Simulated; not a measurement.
# States layer by layer in In₂S₂ bilayer

The density of states of In₂S₂ bilayer, projected onto the atoms of each layer (r²SCAN-D4, 12 × 12 k-points in the plane). Symbols along the top name the layers, the dashed line is the valence edge. The brightest or darkest 1 % of values share one colour.

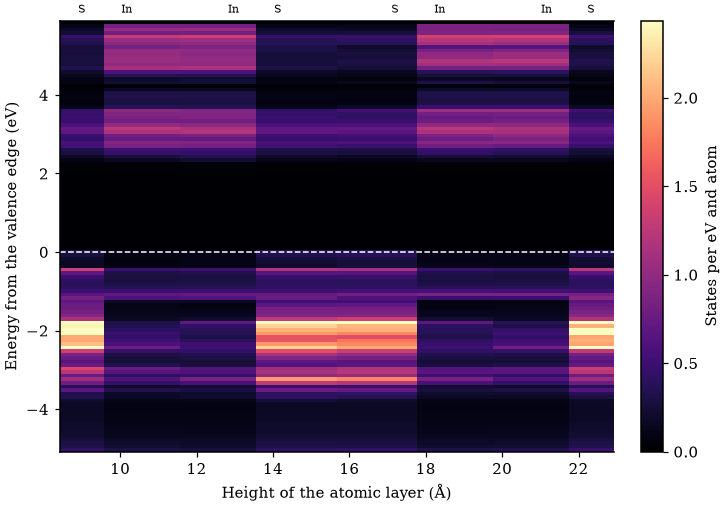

On this mesh of k-points the gap is 1.81 eV, and no layer has states in it. In the top 1 eV of the valence band the S layers at 9.0, 14.1, 17.2 and 22.3 Å have the most states per atom (0.46 per eV), in the lowest 1 eV of the conduction band the In layers at 10.2 and 13.0 Å (0.28). Spin–orbit coupling is left out. The sheet is a model: the run doesn't tell whether it can be made.

Unless a measurement is named, the values are calculated.

Cost of the run (SCF, bands and DOS, r2SCAN-D4, InS, 8 atoms, k-mesh 12×12×1, cutoff 500 eV): 68 s of wall time on 4 threads of Arm Neoverse V1, shared host.
